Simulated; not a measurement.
## Geometry relaxation of Cl (part 1 of 2)

- system: Cl (P6₃/mmc, 2 atoms in the cell)
- method: DFT, PBE, PAW with the program's default frozen-core files, scalar-relativistic, no spin polarisation

Its volume is 0.40 times that of the source entry. It belongs to a series of runs on one base structure; here: shape and atoms relaxed at 0.4 of the volume.

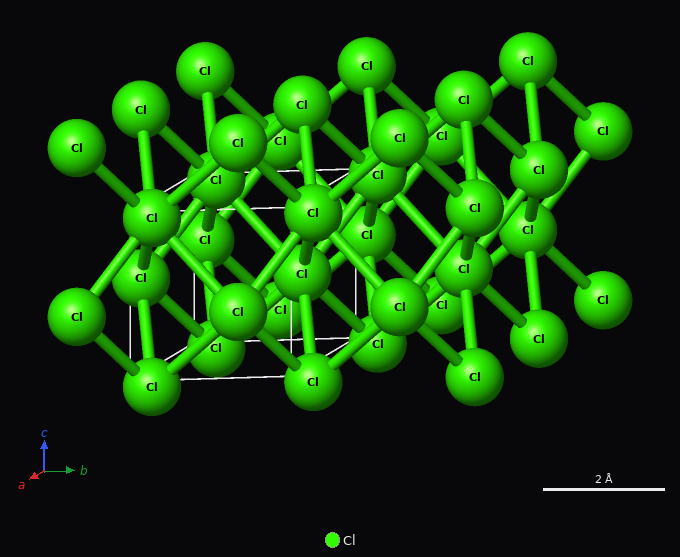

Figure 1. The input geometry (ball-and-stick view of the cell of the calculation, repeated 3 × 3 × 2, seen slightly off an axis). An atom can appear more than once, as a periodic image.

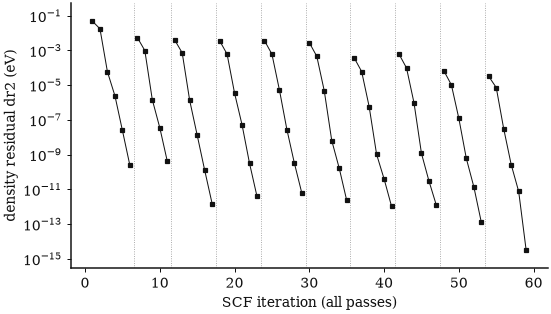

Figure 2. Convergence of the self-consistent field: density residual dr2 against the SCF iteration. The dotted lines part the SCF passes of the relaxation: geometry steps, rejected trials and re-solves on a re-selected basis. The 10 passes take 5 to 6 iterations each, 59 in all.

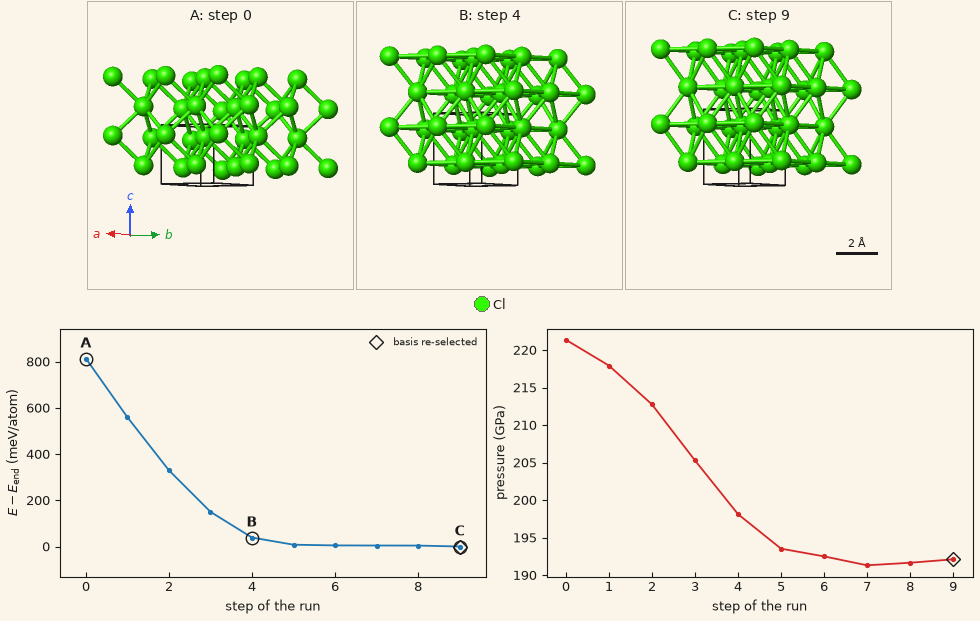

Figure 3. Frames of the relaxation (ball-and-stick view of the cell of the calculation, repeated 3 × 3 × 2, seen at an oblique angle) above the curves, on which the letters mark them (the first geometry is step 0 here and step 1 in the log).

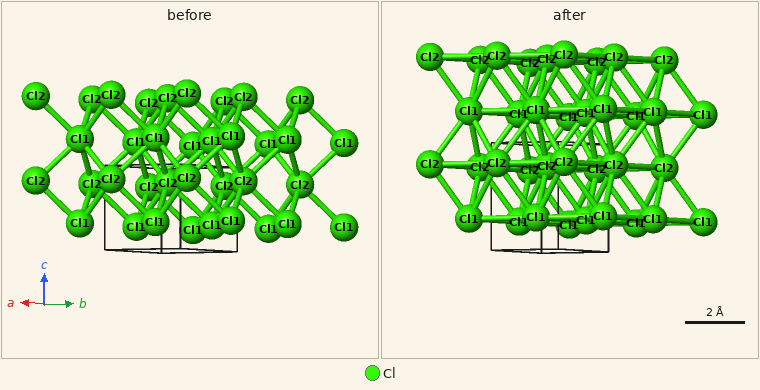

Figure 4. Before (left) and after (right) the relaxation, at one scale (ball-and-stick view of the cell of the calculation, repeated 3 × 3 × 2, seen at an oblique angle). The atoms keep their places relative to the cell (all moves are under 0.005 Å). The drawn cell changes at constant volume: a = b 2.701 → 2.394 Å (−11.4 %), c 2.904 → 3.697 Å (+27.3 %). Among the contacts that change: Cl1–Cl1 2.701 → 2.394 Å, Cl1–Cl2 2.131 → 2.308 Å. Among the angles that change: Cl2–Cl1–Cl2 85.9° → 106.4°, Cl2–Cl1–Cl2 78.7° → 62.5°, Cl2–Cl1–Cl2 137.1° → 145.2°. The space group stays P6_3/mmc (No. 194). The energy falls by 809 meV per atom in 8 geometry steps. All forces vanish by symmetry, so only the cell relaxes. The pressure goes from 221.36 to 192.11 GPa. A last SCF at the same geometry on a re-selected plane-wave basis shifts the energy by −4.0 meV per atom. (Atoms are counted from 1 in the order of the input.)

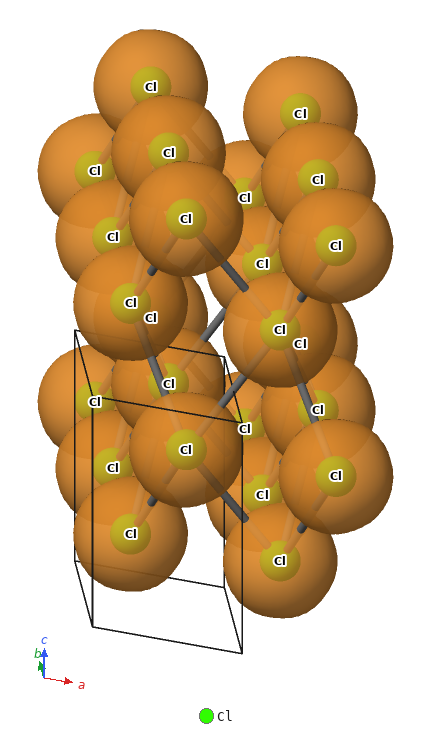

Figure 5. Isosurface of the valence charge density (pseudo) at 1 e/Å³ (orange), seen at an oblique angle. Sticks mark near contacts. The outline is the cell set on symmetry axes. At this value the density breaks into separate islands; it holds about 50 % of the electrons treated as valence. It is pinched off along the Cl–Cl (2.31 Å) contacts. On the grid the lowest density along these lines, outside the cores, is 0.6 e/Å³ (Cl–Cl, 2.31 Å). The fields are those of the smooth PAW valence density.

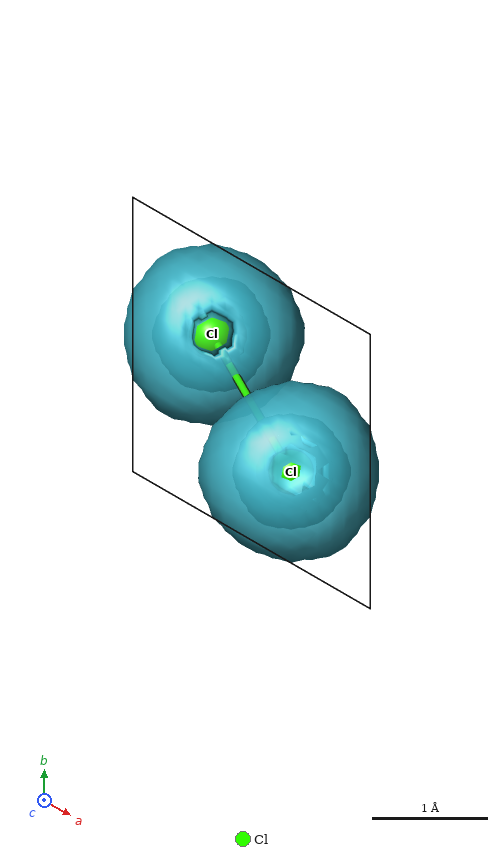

Figure 6. Isosurface of the electron localisation function at 0.8 (cyan), seen along the c axis. Core shells and regions of very low density are left out. Sticks mark near contacts. The outline is the cell set on symmetry axes. Profiles from the grid: Cl–Cl (2.31 Å): the ELF peaks at about 0.80 between the atoms.

The input that produced these results follows, with the program's output.

Input
```yaml
crystal:
  lattice:
    - [2.7005374089, 0.0, 0.0]
    - [-1.3502687044, 2.338734, 0.0]
    - [0.0, 0.0, 2.904072778]
  atoms:
    - { symbol: Cl, position: [0.3333333333, 0.6666666667, 0.25] }
    - { symbol: Cl, position: [0.6666666667, 0.3333333333, 0.75] }
kpoints:
  mp_grid: { grid: [14, 14, 8] }
scf:
  occupations: { method: fermi_dirac, width: 0.08 }
hamiltonian:
  xc: pbe
  pseudopotentials: { kind: paw }
output:
  forces: true
  stress: true
  write_density: true
  write_potential: true
  elf: true
  volumetric_format: npy
relax:
  f_tol: 0.005
  max_steps: 30
  cell: { stress_tol: 0.75, fix: [volume] }
```

Launched with:
```bash
dft run input.yaml --threads 1 --pin off --max-ram 2048MiB --backend cpu --events-out ev --progress --plain --runs-dir out
```

Log
```
Engine: dft, aarch64-unknown-linux-gnu
Pseudopotentials: kind: paw
Pseudopotential: Cl, paw, valence charge 7, recommended cutoff 420 eV (normal), Cl.paw
Functional definition: PBE
  parameter kappa = 0.804
  parameter beta = 0.06672455060314922
  exchange = pbe_x(kappa = kappa, mu = beta*pi^2/3)
  correlation = pbe_c(beta = beta)
Crystal: 2 atoms, lattice volume = 18.342 Å³
Basis set: ecut = 420 eV, 363 PW (Γ), exchange–correlation on 40×40×40 points (8 copies of the dense FFT grid, shifted against one another)
Bands: 11, of which v1, the nominal top of the filled ones, is band 7 counted from 1 (6 counted from 0)
Symmetry: 24 space group operations
Space group: P63/mmc (ITA 194), of the structure as read, at distance tolerance 2.6e-5 Å
k-points: 120 of 1568
Non-local potential: Cl, projectors of the file, l = 0: 2, l = 1: 2, l = 2: 2
PAW form: soft (Blöchl's): semilocal exchange-correlation on the pseudo side does not see the compensation charge
PAW one-centre angular grid: Cl, 110 points (default); XC on 64 Gauss nodes
Initial density: superposition of atomic densities (neutral atoms: chi_scale 0, normalization atom), corrected by the library's trained network
Initial wavefunctions: pseudopotential atomic-orbital guess
Functional: x = pbe(κ = 0.804, μ = 0.2195149727645171), c = pbe(β = 0.06672455060314922)
SCF iter   1: F=—  HF=-2148.699457 eV  |F-HF|=—  |Δ(HF+E_count)|=         —  Δρ=2.29e-2  dr2=4.78e-2  ethr=1.77e-3  ⟨swp⟩=5.3  Hψ=8957  notcnv=0
preconditioner: auto → none  [metal: Δε(μ)=0.036 eV  Ē_g=17.051 eV  σ=0.080 eV  W_gap=0.11  n_scr=2 (ndim 8)  ℏωp=32.4 eV  f_vac=0.001  D(μ)=0.98/eV (n_scr^D=8)  sad-step TF]
SCF iter   2: F=—  HF=-2148.688431 eV  |F-HF|=—  |Δ(HF+E_count)|=   1.10e-2  Δρ=1.35e-2  dr2=1.77e-2  ethr=3.41e-4  ⟨swp⟩=1.1  Hψ=2289  notcnv=0
SCF iter   3: F=—  HF=-2148.684963 eV  |F-HF|=—  |Δ(HF+E_count)|=   3.47e-3  Δρ=9.96e-4  dr2=5.86e-5  ethr=1.26e-4  ⟨swp⟩=3.0  Hψ=2574  notcnv=0
SCF iter   4: F=—  HF=-2148.685020 eV  |F-HF|=—  |Δ(HF+E_count)|=   5.64e-5  Δρ=1.87e-4  dr2=2.46e-6  ethr=4.19e-7  ⟨swp⟩=2.1  Hψ=2188  notcnv=0
iter 5 did not close the SCF: its close was put off for the readings that it lacked (scf_convergence_deferred on its scf_iter line)
SCF iter   5: F=-2148.685022 eV  HF=-2148.685022 eV  |F-HF|=3.60e-9  |Δ(HF+E_count)|=   1.83e-6  Δρ=1.74e-5  dr2=2.51e-8  ethr=1.76e-8  ⟨swp⟩=2.1  Hψ=2161  notcnv=0
SCF iter   6: F=-2148.685022 eV  HF=-2148.685022 eV  |F-HF|=2.18e-10  |Δ(HF+E_count)|=   1.13e-9  Δρ=2.45e-6  dr2=2.43e-10  ethr=1.79e-10  ⟨swp⟩=5.0  Hψ=7073  notcnv=0
SCF 1 converged in 6 iterations: F = -2148.685022 eV  dr2 = 2.43e-10
  greatest PAW one-centre occupation: 0.949 electrons in one spin orbital (limit 2), on the Cl atom at site 1 (counted from 0), in its partial waves of l = 0
relax step   1: F+E_penalty+E_count = -2148.68502167 eV  Δ(F+E_penalty+E_count) = +0.000e0 eV  max|allowed force component| = 4.441e-16 eV/Å  Δτ_max = 0.0000 Å  P = +221.362 GPa  Ω = 18.342 Å³  fix = [volume]  reactions: volume +221.362 GPa  (6 SCF iters, accepted)
Basis set: ecut = 420 eV, 365 PW (Γ), exchange–correlation on 40×40×40 points (8 copies of the dense FFT grid, shifted against one another)
Initial density: handed on by an earlier stage of this run
Initial wavefunctions: those handed on with the density
iter 1 solved again at ethr=3.84e-5 eV; its pass at ethr=3.10e-3 eV (dr2=5.38e-3 eV) is discarded
SCF iter   1: F=—  HF=-2149.194720 eV  |F-HF|=—  |Δ(HF+E_count)|=         —  Δρ=8.44e-3  dr2=5.50e-3  ethr=3.84e-5  ⟨swp⟩=1.7  Hψ=10998  notcnv=0
preconditioner: auto → none  [metal: Δε(μ)=0.012 eV  Ē_g=16.997 eV  σ=0.080 eV  W_gap=0.04  n_scr=2 (ndim 8)  ℏωp=32.4 eV  f_vac=0.001  D(μ)=1.05/eV (n_scr^D=8)]
SCF iter   2: F=—  HF=-2149.193505 eV  |F-HF|=—  |Δ(HF+E_count)|=   1.21e-3  Δρ=3.53e-3  dr2=9.91e-4  ethr=3.84e-5  ⟨swp⟩=1.0  Hψ=1320  notcnv=0
SCF iter   3: F=—  HF=-2149.193290 eV  |F-HF|=—  |Δ(HF+E_count)|=   2.16e-4  Δρ=1.37e-4  dr2=1.45e-6  ethr=7.08e-6  ⟨swp⟩=1.3  Hψ=1533  notcnv=0
SCF iter   4: F=—  HF=-2149.193302 eV  |F-HF|=—  |Δ(HF+E_count)|=   1.21e-5  Δρ=1.95e-5  dr2=3.57e-8  ethr=1.43e-9  ⟨swp⟩=8.4  Hψ=7939  notcnv=0
SCF iter   5: F=-2149.193302 eV  HF=-2149.193302 eV  |F-HF|=4.29e-10  |Δ(HF+E_count)|=   3.10e-9  Δρ=2.75e-6  dr2=4.23e-10  ethr=2.55e-10  ⟨swp⟩=5.0  Hψ=7101  notcnv=0
SCF 2 converged in 5 iterations: F = -2149.193302 eV  dr2 = 4.23e-10
  greatest PAW one-centre occupation: 0.948 electrons in one spin orbital (limit 2), on the Cl atom at site 1 (counted from 0), in its partial waves of l = 0
relax step   2: F+E_penalty+E_count = -2149.19330166 eV  Δ(F+E_penalty+E_count) = -5.083e-1 eV  max|allowed force component| = 1.850e-16 eV/Å  Δτ_max = 0.0000 Å  P = +217.925 GPa  Ω = 18.342 Å³  energy of the carried Pulay correction = +1.747e-5 eV  fix = [volume]  reactions: volume +217.925 GPa  (5 SCF iters, dr2 threshold 2.00e-7 eV, accepted)
iter 1 solved again at ethr=2.88e-5 eV; its pass at ethr=3.10e-3 eV (dr2=4.03e-3 eV) is discarded
SCF iter   1: F=—  HF=-2149.653394 eV  |F-HF|=—  |Δ(HF+E_count)|=         —  Δρ=6.50e-3  dr2=3.97e-3  ethr=2.88e-5  ⟨swp⟩=1.9  Hψ=10904  notcnv=0
preconditioner: auto → none  [metal: Δε(μ)=0.031 eV  Ē_g=16.952 eV  σ=0.080 eV  W_gap=0.10  n_scr=2 (ndim 8)  ℏωp=32.4 eV  f_vac=0.001  D(μ)=0.93/eV (n_scr^D=8)]
SCF iter   2: F=—  HF=-2149.652532 eV  |F-HF|=—  |Δ(HF+E_count)|=   8.63e-4  Δρ=2.77e-3  dr2=7.25e-4  ethr=2.84e-5  ⟨swp⟩=1.0  Hψ=1320  notcnv=0
SCF iter   3: F=—  HF=-2149.652378 eV  |F-HF|=—  |Δ(HF+E_count)|=   1.53e-4  Δρ=1.49e-4  dr2=1.32e-6  ethr=5.18e-6  ⟨swp⟩=1.4  Hψ=1651  notcnv=0
SCF iter   4: F=—  HF=-2149.652365 eV  |F-HF|=—  |Δ(HF+E_count)|=   1.31e-5  Δρ=1.41e-5  dr2=1.34e-8  ethr=9.44e-9  ⟨swp⟩=2.3  Hψ=2132  notcnv=0
iter 5 did not close the SCF: its close was put off for the readings that it lacked (scf_convergence_deferred on its scf_iter line)
SCF iter   5: F=-2149.652365 eV  HF=-2149.652365 eV  |F-HF|=4.96e-11  |Δ(HF+E_count)|=   8.61e-9  Δρ=1.67e-6  dr2=1.30e-10  ethr=9.59e-11  ⟨swp⟩=2.6  Hψ=2201  notcnv=0
SCF iter   6: F=-2149.652365 eV  HF=-2149.652365 eV  |F-HF|=4.55e-13  |Δ(HF+E_count)|=  4.91e-11  Δρ=1.22e-7  dr2=1.51e-12  ethr=1.00e-12  ⟨swp⟩=3.6  Hψ=5843  notcnv=0
SCF 3 converged in 6 iterations: F = -2149.652365 eV  dr2 = 1.51e-12
relax step   3: F+E_penalty+E_count = -2149.65236499 eV  Δ(F+E_penalty+E_count) = -4.591e-1 eV  max|allowed force component| = 9.252e-17 eV/Å  Δτ_max = 0.0000 Å  P = +212.749 GPa  Ω = 18.342 Å³  energy of the carried Pulay correction = +3.541e-5 eV  fix = [volume]  reactions: volume +212.749 GPa  (6 SCF iters, dr2 threshold 2.00e-7 eV, accepted)
Basis set: ecut = 420 eV, 341 PW (Γ), exchange–correlation on 40×40×40 points (8 copies of the dense FFT grid, shifted against one another)
iter 1 solved again at ethr=2.78e-5 eV; its pass at ethr=3.10e-3 eV (dr2=3.89e-3 eV) is discarded
SCF iter   1: F=—  HF=-2150.012317 eV  |F-HF|=—  |Δ(HF+E_count)|=         —  Δρ=5.91e-3  dr2=3.62e-3  ethr=2.78e-5  ⟨swp⟩=1.8  Hψ=10912  notcnv=0
preconditioner: auto → none  [metal: Δε(μ)=0.056 eV  Ē_g=16.905 eV  σ=0.080 eV  W_gap=0.17  n_scr=2 (ndim 8)  ℏωp=32.4 eV  f_vac=0.001  D(μ)=0.93/eV (n_scr^D=8)]
SCF iter   2: F=—  HF=-2150.011541 eV  |F-HF|=—  |Δ(HF+E_count)|=   7.76e-4  Δρ=2.55e-3  dr2=6.19e-4  ethr=2.58e-5  ⟨swp⟩=1.0  Hψ=1320  notcnv=0
SCF iter   3: F=—  HF=-2150.011431 eV  |F-HF|=—  |Δ(HF+E_count)|=   1.10e-4  Δρ=2.36e-4  dr2=3.50e-6  ethr=4.42e-6  ⟨swp⟩=1.6  Hψ=1818  notcnv=0
SCF iter   4: F=—  HF=-2150.011399 eV  |F-HF|=—  |Δ(HF+E_count)|=   3.19e-5  Δρ=3.18e-5  dr2=5.30e-8  ethr=2.50e-8  ⟨swp⟩=1.9  Hψ=1897  notcnv=0
iter 5 did not close the SCF: its close was put off for the readings that it lacked (scf_convergence_deferred on its scf_iter line)
SCF iter   5: F=-2150.011399 eV  HF=-2150.011399 eV  |F-HF|=7.41e-11  |Δ(HF+E_count)|=   2.20e-8  Δρ=2.40e-6  dr2=3.21e-10  ethr=3.78e-10  ⟨swp⟩=2.1  Hψ=2064  notcnv=0
SCF iter   6: F=-2150.011399 eV  HF=-2150.011399 eV  |F-HF|=6.37e-12  |Δ(HF+E_count)|=  1.23e-10  Δρ=2.83e-7  dr2=3.97e-12  ethr=2.29e-12  ⟨swp⟩=3.9  Hψ=6112  notcnv=0
SCF 4 converged in 6 iterations: F = -2150.011399 eV  dr2 = 3.97e-12
  greatest PAW one-centre occupation: 0.947 electrons in one spin orbital (limit 2), on the Cl atom at site 1 (counted from 0), in its partial waves of l = 0
relax step   4: F+E_penalty+E_count = -2150.01139900 eV  Δ(F+E_penalty+E_count) = -3.590e-1 eV  max|allowed force component| = 1.850e-16 eV/Å  Δτ_max = 0.0000 Å  P = +205.284 GPa  Ω = 18.342 Å³  energy of the carried Pulay correction = +5.389e-5 eV  fix = [volume]  reactions: volume +205.284 GPa  (6 SCF iters, dr2 threshold 2.00e-7 eV, accepted)
iter 1 solved again at ethr=2.88e-5 eV; its pass at ethr=3.10e-3 eV (dr2=4.03e-3 eV) is discarded
SCF iter   1: F=—  HF=-2150.234587 eV  |F-HF|=—  |Δ(HF+E_count)|=         —  Δρ=6.62e-3  dr2=3.69e-3  ethr=2.88e-5  ⟨swp⟩=1.7  Hψ=10750  notcnv=0
preconditioner: auto → none  [metal: Δε(μ)=0.058 eV  Ē_g=16.877 eV  σ=0.080 eV  W_gap=0.18  n_scr=2 (ndim 8)  ℏωp=32.4 eV  f_vac=0.001  D(μ)=0.89/eV (n_scr^D=8)]
SCF iter   2: F=—  HF=-2150.233908 eV  |F-HF|=—  |Δ(HF+E_count)|=   6.78e-4  Δρ=2.88e-3  dr2=6.11e-4  ethr=2.64e-5  ⟨swp⟩=1.1  Hψ=1336  notcnv=0
SCF iter   3: F=—  HF=-2150.233853 eV  |F-HF|=—  |Δ(HF+E_count)|=   5.54e-5  Δρ=3.07e-4  dr2=5.36e-6  ethr=4.37e-6  ⟨swp⟩=1.7  Hψ=1832  notcnv=0
SCF iter   4: F=—  HF=-2150.233934 eV  |F-HF|=—  |Δ(HF+E_count)|=   8.10e-5  Δρ=2.03e-5  dr2=2.79e-8  ethr=3.83e-8  ⟨swp⟩=1.4  Hψ=1614  notcnv=0
iter 5 did not close the SCF: its close was put off for the readings that it lacked (scf_convergence_deferred on its scf_iter line)
SCF iter   5: F=-2150.233934 eV  HF=-2150.233934 eV  |F-HF|=1.74e-10  |Δ(HF+E_count)|=   2.00e-9  Δρ=2.71e-6  dr2=3.25e-10  ethr=2.00e-10  ⟨swp⟩=2.1  Hψ=2136  notcnv=0
SCF iter   6: F=-2150.233934 eV  HF=-2150.233934 eV  |F-HF|=4.09e-12  |Δ(HF+E_count)|=  2.21e-10  Δρ=3.21e-7  dr2=6.05e-12  ethr=2.32e-12  ⟨swp⟩=3.7  Hψ=5863  notcnv=0
SCF 5 converged in 6 iterations: F = -2150.233934 eV  dr2 = 6.05e-12
relax step   5: F+E_penalty+E_count = -2150.23393377 eV  Δ(F+E_penalty+E_count) = -2.225e-1 eV  max|allowed force component| = 2.591e-16 eV/Å  Δτ_max = 0.0000 Å  P = +198.127 GPa  Ω = 18.342 Å³  energy of the carried Pulay correction = +7.296e-5 eV  fix = [volume]  reactions: volume +198.127 GPa  (6 SCF iters, dr2 threshold 2.00e-7 eV, accepted)
Basis set: ecut = 420 eV, 331 PW (Γ), exchange–correlation on 40×40×40 points (8 copies of the dense FFT grid, shifted against one another)
iter 1 solved again at ethr=2.12e-5 eV; its pass at ethr=3.10e-3 eV (dr2=2.97e-3 eV) is discarded
```

Timing: the run behind this (2 atoms in its input) needed 16 s of wall time on one thread of Arm Neoverse V1, with a peak memory of 0.29 GiB. The host was shared, and the program was a development build.
